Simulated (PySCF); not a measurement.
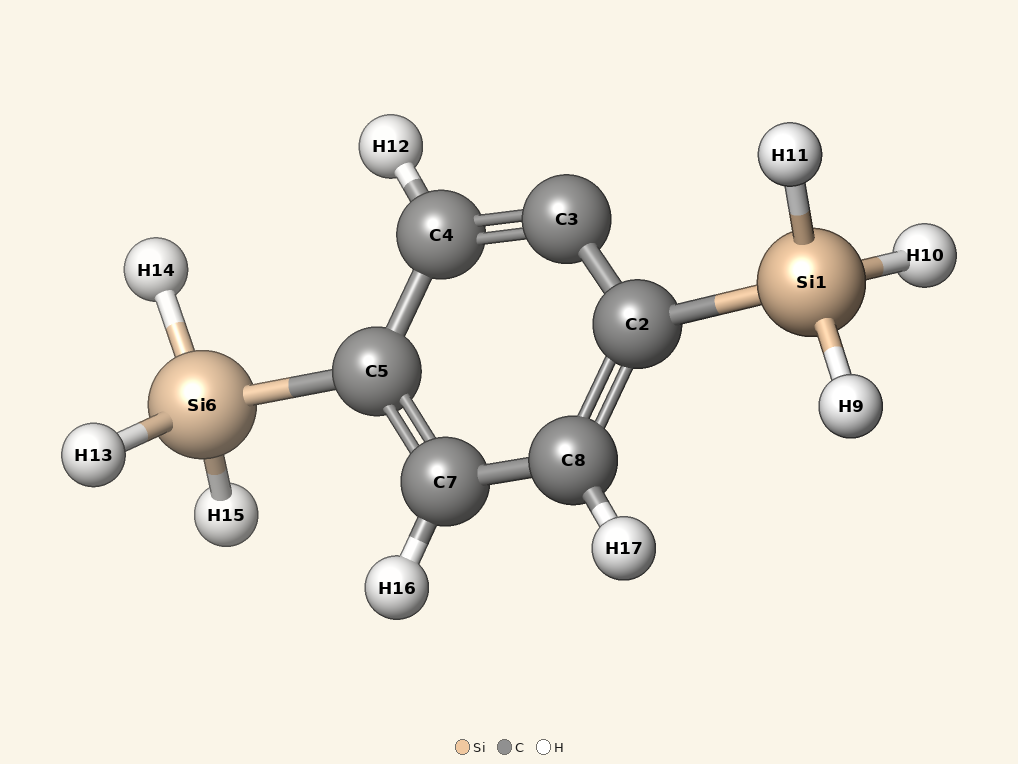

State: neutral, doublet. The geometry was computed by an optimisation with GFN2-xTB. No frequency run is at hand to confirm it as a minimum. Method: UKS B3LYP, pcH-1 on C H Si, non-relativistic (PySCF 2.14.0). Fermi-contact and spin-dipolar terms alone, no spin-orbit part.

Question: Which nucleus has the largest dipolar (anisotropic) hyperfine coupling?

Answer: 13C at C3: principal values −77.1, −61.1, 138.2 MHz.

List the isotropic and dipolar parts for the nuclei with the largest dipolar parts, one of each equivalent set. Atoms whose distances differ by more than 0.02 Å in this geometry are listed apart.

| atom | isotope | a_iso (MHz) | dipolar part (MHz) |
| --- | --- | --- | --- |
| C3 | 13C | 382.8 | −77.1, −61.1, 138.2 |
| C4 | 13C | 17.9 | −13.9, −2.9, 16.8 |
| C2 | 13C | 35.2 | −13.1, −1.4, 14.5 |
| H12 | 1H | 49.6 | −6.8, −5.6, 12.4 |
| C8 | 13C | 50.7 | −6.9, −3.3, 10.2 |
| C5 | 13C | 38.3 | −6.9, −3.1, 10.0 |
| Si1 | 29Si | −45.0 | −7.8, 3.7, 4.1 |
| C7 | 13C | −7.1 | −6.2, 2.3, 3.9 |

The geometry is semi-empirical. Around Si such bond lengths and angles can be off by a tenth of an ångström or more and by several degrees, and values that hang on the shape move with them.

Cost: the PySCF run behind this (17 atoms in its input) needed 2.2 min on one thread (processor not recorded).
